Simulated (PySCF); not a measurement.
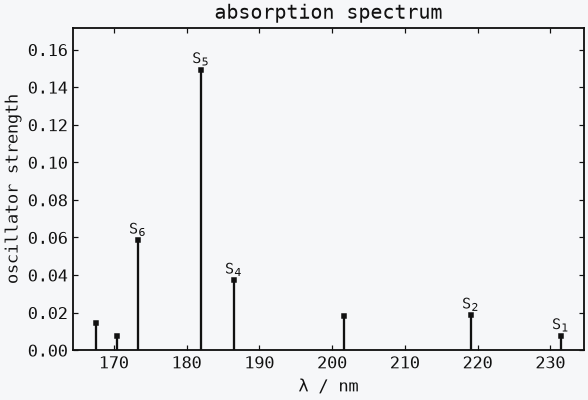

Computed absorption of C₃H₇FGeSe, SMILES C=[C](C)[Ge@@H]([F])[SeH], singlet. Vertical TDDFT excitations, ωB97X-D/def2-SVPD in PySCF, at a GFN2-xTB geometry (no frequency check), gas phase. Only the first 8 singlet excitations are included.

Question: Where is the lowest singlet, and is it bright?

Answer: S1 lies at 5.36 eV (231 nm) with f = 0.008, mainly HOMO → LUMO+1 (63 %); it is weak.

Question: List the transitions behind the spectrum.

Answer:
```
state  E (eV)  λ (nm)      f          main character
   S1    5.36     231  0.008    HOMO → LUMO+1 (63 %)
   S2    5.66     219  0.019      HOMO → LUMO (52 %)
   S3    6.15     202  0.018    HOMO → LUMO+2 (40 %)
   S4    6.65     186  0.037    HOMO−2 → LUMO (65 %)
   S5    6.81     182  0.149    HOMO−1 → LUMO (84 %)
   S6    7.16     173  0.058  HOMO−1 → LUMO+1 (54 %)
   S7    7.27     170  0.007    HOMO−3 → LUMO (34 %)
   S8    7.40     168  0.015    HOMO → LUMO+3 (48 %)
```

Note: the tight-binding geometry is rougher than a DFT one and adds to the error; spin-orbit coupling is left out, and with Se it can shift these levels and split any degenerate set; one conformer of a flexible molecule; core orbitals are frozen in the response.

Timing: the TDDFT wB97X-D/def2-SVPD run behind this (13 atoms in its input) took 1.8 min (wall time) on one thread of Arm Neoverse N1, with a peak memory of 0.94 GiB. The host was shared with other jobs.
